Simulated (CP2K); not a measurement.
# Core excitations of tetrafluoroethylene at the C K edge

Tetrafluoroethylene (C₂F₄) as a free molecule: its C 1s excitations, computed by linear-response time-dependent DFT in CP2K (PBE with 45 % exact exchange, aug-cc-pVDZ basis) at a relaxed geometry; the core level is corrected by the GW2X method. Each line is drawn as a Gaussian of 0.4 eV full width. The dashed line marks the ionisation threshold.

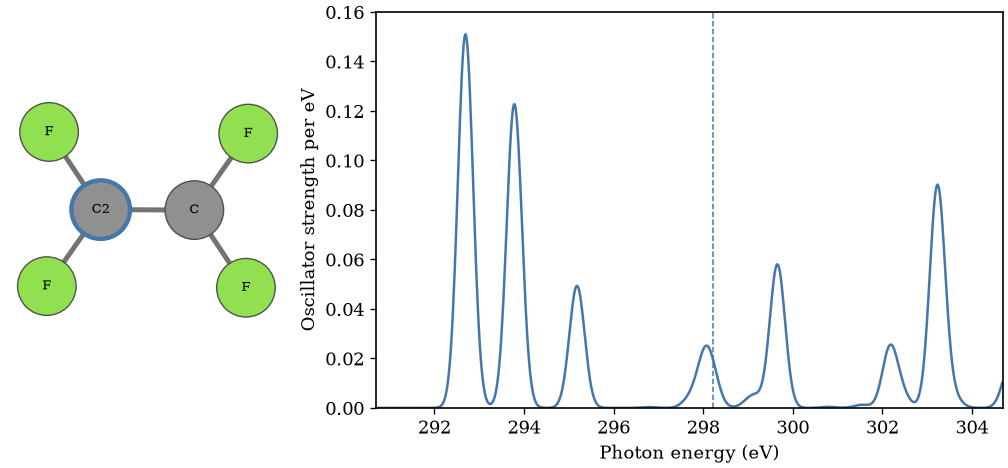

The first maximum lies at 292.7 eV, 5.5 eV below the threshold at 298.2 eV. C2 stands for two atoms with the same bonds; the curves are for one atom. Against measured spectra such C 1s lines come out up to 2.5 eV too high, by how much varies from molecule to molecule. Vibrations aren't included. Past the threshold the finite basis replaces the continuum by separate lines, which shouldn't be read one by one.

Measured cost: 13 s on 2 threads of Arm Neoverse V1, shared host (CP2K, core-level spectrum, PBEh(45%), all-electron, C2F4, 6 atoms, basis aug-cc-pVDZ).
